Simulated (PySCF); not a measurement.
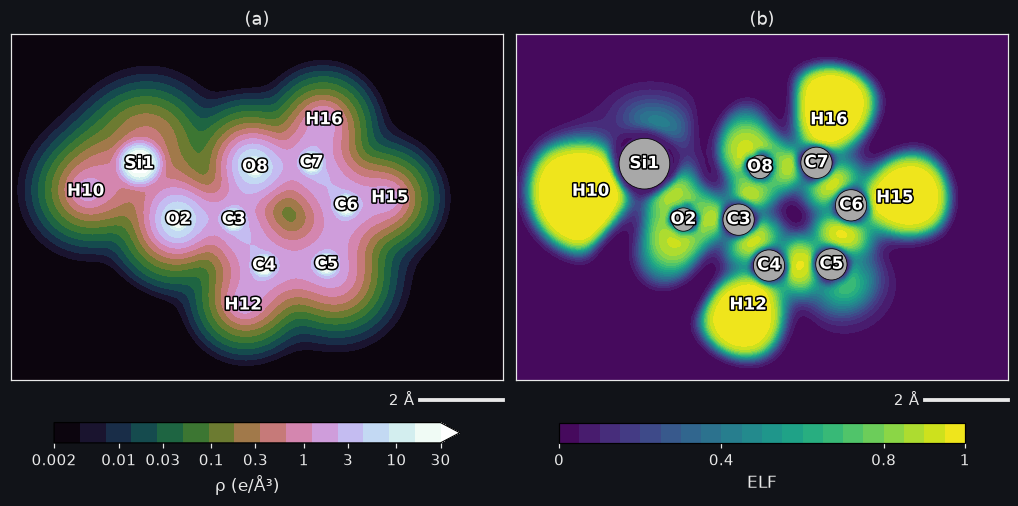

*C$_{5}$H$_{8}$O$_{2}$Si (SMILES [SiH3]OC1=CCC=CO1). (a) total electron density; (b) electron localisation function on the plane of atoms C6, C7 and H16. Grey discs cover the atomic cores in the ELF map.*

Geometry: GFN2-xTB.

These are results of PySCF 2.14.0, PBE0/pcSseg-1, SCF density, gas phase, non-relativistic, not measurements.

Input file:

```
{"job": {"kind": "nmr", "xc": "PBE0", "basis": "pcSseg-1"}, "charge": 0, "multiplicity": 1}
Si     2.964097    -0.301221    -0.086112
O      1.717016     0.727504     0.209391
C      0.426919     0.406963     0.130246
C     -0.559856     1.259974     0.375094
C     -2.008365     0.867430     0.279778
C     -2.112369    -0.574999    -0.120560
C     -1.048470    -1.328378    -0.339686
O      0.247551    -0.904688    -0.232732
H      2.920860    -0.786544    -1.463815
H      4.046356     0.637232     0.166668
H      2.939796    -1.428508     0.843539
H     -0.317482     2.271064     0.653715
H     -2.527933     1.500345    -0.451890
H     -2.511254     1.028681     1.242600
H     -3.097203    -0.998257    -0.229558
H     -1.087261    -2.367655    -0.629042
```

Launched as:

```sh
OMP_NUM_THREADS=1 python probes_run.py task.json out
```

**Read the bonding off the picture.**

The section cuts through Si, O, C and H sites. C–C (1.32 Å): ρ at the midpoint is about 2.3 e/Å³; the ELF peaks at about 0.90 between the atoms: a multiple bond. C–O (1.33 Å): the density is about 2.4 e/Å³ at the midpoint; the ELF peaks at about 0.90 between the atoms (a shared but strongly polarised pair). Si–O (1.64 Å): the density is about 1.1 e/Å³ at the midpoint; the ELF peaks at about 0.85 between the atoms; a shared but strongly polarised pair. C–H (1.08 Å): the density is about 2 e/Å³ at the midpoint; the ELF climbs to about 1 towards the hydrogen, as it does in any bond to H: an ordinary covalent bond to hydrogen. C–O (1.37 Å): ρ is about 2.3 e/Å³ halfway, with its minimum of 1.9 e/Å³ about 0.5 Å from C; the ELF peaks at about 0.90 between the atoms, as expected for a polar covalent bond. The ELF also peaks beside O2 and O8, away from the bonds: lone-pair regions.

Timing: the PBE0/pcSseg-1 NMR shielding run behind this (16 atoms in its input) took 54 s of wall time on one thread of Arm Neoverse N1, with a peak memory of 0.83 GiB. The host was shared with other jobs, which can slow a run.
